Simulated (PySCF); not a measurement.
## Electronic structure of C3H10F3N3Si in real space

```yaml
atoms:
  - { symbol: C, position_ang: [2.3777, 1.4300, -0.8981] }
  - { symbol: N, position_ang: [1.0581, 0.8446, -0.8178] }
  - { symbol: Si, position_ang: [0.7188, -0.6116, 0.0269] }
  - { symbol: N, position_ang: [1.8911, -1.7307, -0.5517] }
  - { symbol: N, position_ang: [-0.9112, -1.1335, -0.2944] }
  - { symbol: C, position_ang: [-2.0265, -0.7339, 0.4962] }
  - { symbol: C, position_ang: [-2.5343, 0.6714, 0.1645] }
  - { symbol: F, position_ang: [-1.6919, 1.6376, 0.5643] }
  - { symbol: F, position_ang: [-3.7160, 0.9349, 0.7467] }
  - { symbol: F, position_ang: [-2.7101, 0.8476, -1.1543] }
  - { symbol: H, position_ang: [3.1121, 0.6312, -0.8553] }
  - { symbol: H, position_ang: [2.4893, 1.9686, -1.8416] }
  - { symbol: H, position_ang: [2.5747, 2.1248, -0.0761] }
  - { symbol: H, position_ang: [0.3444, 1.5580, -0.8243] }
  - { symbol: H, position_ang: [0.8220, -0.6340, 1.4887] }
  - { symbol: H, position_ang: [1.8484, -2.6797, -0.2225] }
  - { symbol: H, position_ang: [2.1274, -1.7149, -1.5298] }
  - { symbol: H, position_ang: [-1.1635, -1.2587, -1.2635] }
  - { symbol: H, position_ang: [-1.7388, -0.7277, 1.5494] }
  - { symbol: H, position_ang: [-2.8770, -1.4133, 0.3605] }
```

Geometry: GFN2-xTB.

Computed with PBE0/pcSseg-1, SCF density, gas phase, non-relativistic in PySCF.

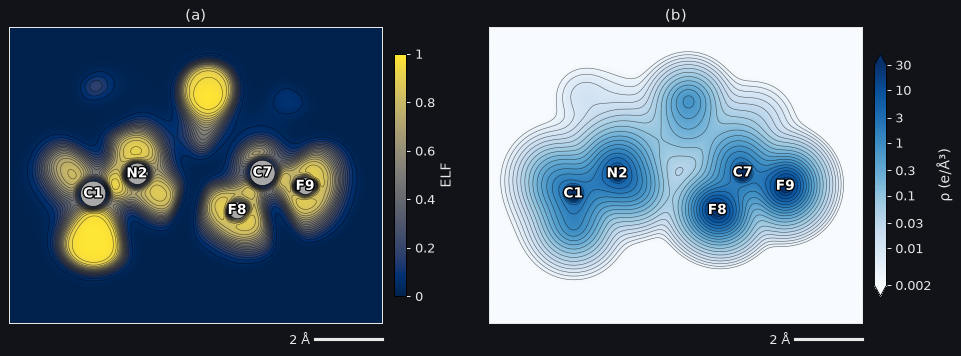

Figure 1. (a) ELF; (b) electron density on the plane of atoms F8, C7 and F9. Grey discs cover the atomic cores in the ELF map.

Question: Interpret the plot.

Answer: The plane passes through C, N and F nuclei.
C–F (1.34 Å): the density is about 2.4 e/Å³ at the midpoint; the ELF peaks at about 0.85 between the atoms: a shared but strongly polarised pair.
C–N (1.45 Å): ρ at the midpoint is about 1.9 e/Å³; the ELF peaks at about 0.90 between the atoms (a shared electron pair).
The ELF also peaks beside F8 and F9, away from the bonds: lone-pair regions.

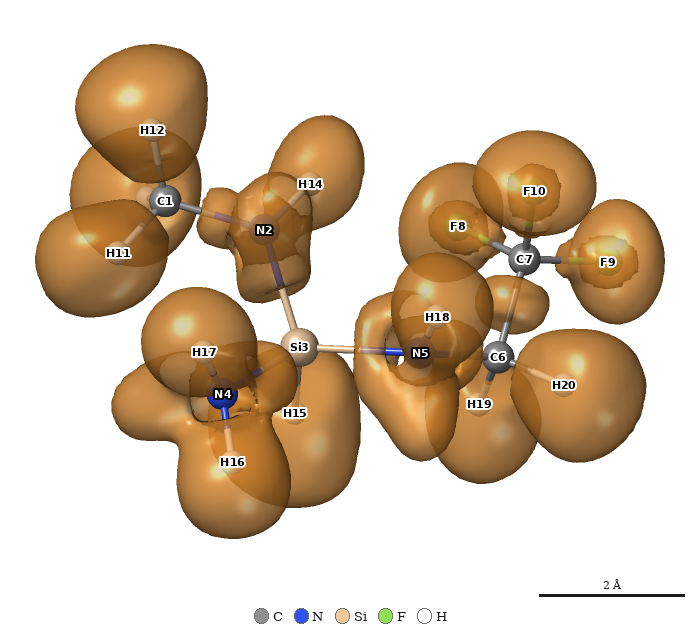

Figure 2. Isosurface of the electron localisation function at 0.75 (orange), seen at a tilt. Core shells and regions of very low density are left out.

Question: What do the ELF domains correspond to?

Answer: At this value the surface marks out one region between bonded C–C atoms (shared pairs), six regions around hydrogen nuclei, three regions on F in which the atom's valence shell and bonds are merged and three joined regions spread over several atoms (H, N), in which their bonds and any lone pairs are merged. Profiles from the grid: C–N (1.42 Å): the ELF peaks at about 0.90 between the atoms (a shared electron pair).

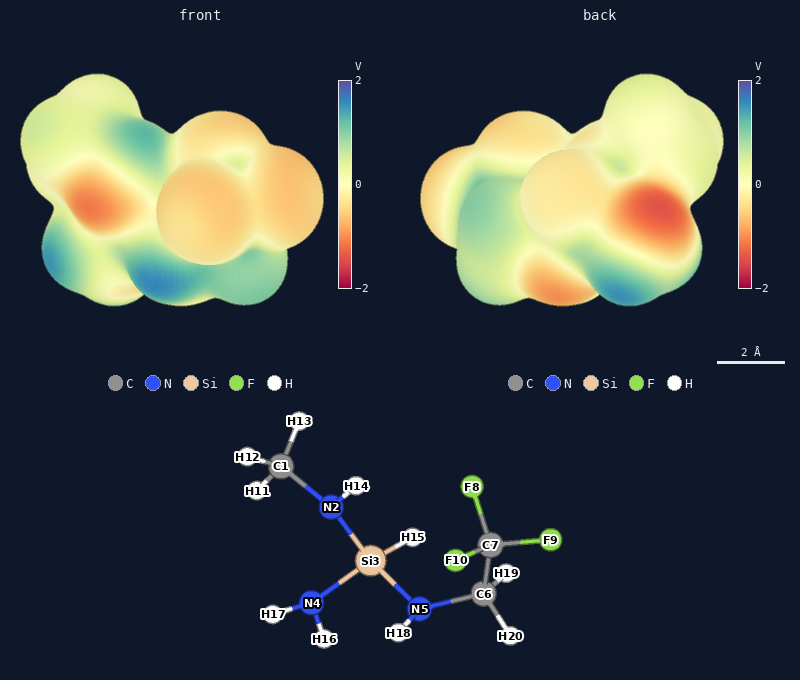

Figure 3. The electrostatic potential painted on the density surface at 0.002 e/bohr³, seen from the front and from behind; red is negative and blue positive. The bare structure is drawn below in the same view.

Question: Which sites attract a positive test charge, and which a negative one?

Answer: A positive charge is drawn to the negative regions and a negative charge to the positive ones. The most negative region (about −1.4 V) lies over N4, the most positive (about +1.5 V) over H16 and H18. N4 is a likely acceptor of a hydrogen bond.

Question: What dipole moment does the calculation give?

Answer: Its dipole moment is 1.67 D.

Cost: the PBE0/pcSseg-1 NMR shielding run behind this (20 atoms in its input) took 1.8 min (wall time) on one thread of Arm Neoverse N1, with a peak memory of 1.1 GiB. The host was shared, so the time is rough.
